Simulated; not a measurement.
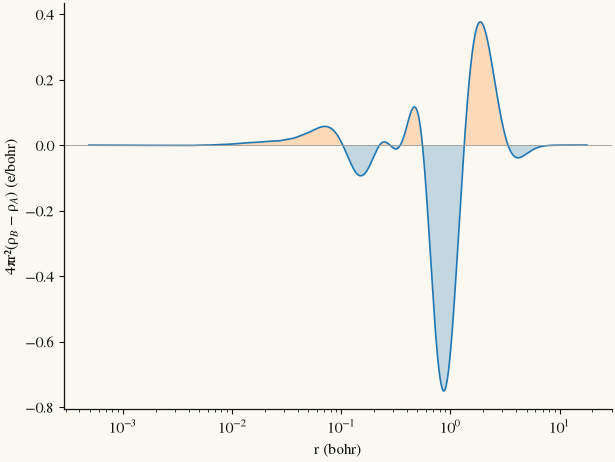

A free Lr atom was computed in two configurations: [Rn] 5f13 6d2 7p2 (5f5/2: 6, 5f7/2: 7, 6d3/2: 2, 7p1/2: 2); [Rn] 5f14 7s1 7p2 (7p1/2: 2). The calculation used the in-house radial solver at this level: Dirac Kohn-Sham, PBE, spin-unpolarised, spherical densities, point nucleus.

The plot shows the radial density of run B less that of run A; on the logarithmic r axis, areas aren't charges.

Q: Which run is A and which is B? Where does the charge move?

Answer: A is [Rn] 5f14 7s1 7p2 (7p1/2: 2); B is [Rn] 5f13 6d2 7p2 (5f5/2: 6, 5f7/2: 7, 6d3/2: 2, 7p1/2: 2). B holds 0.43 electrons more than A where the difference is positive (most at r = 1.9 bohr) and 0.43 electrons fewer where it is negative (most at r = 0.87 bohr), with no net change. The energy of B less that of A is 13.9 eV.

Of two timed runs behind this, the shorter took 0.26 s of wall time and the longer 0.28 s, on one thread (processor not recorded).
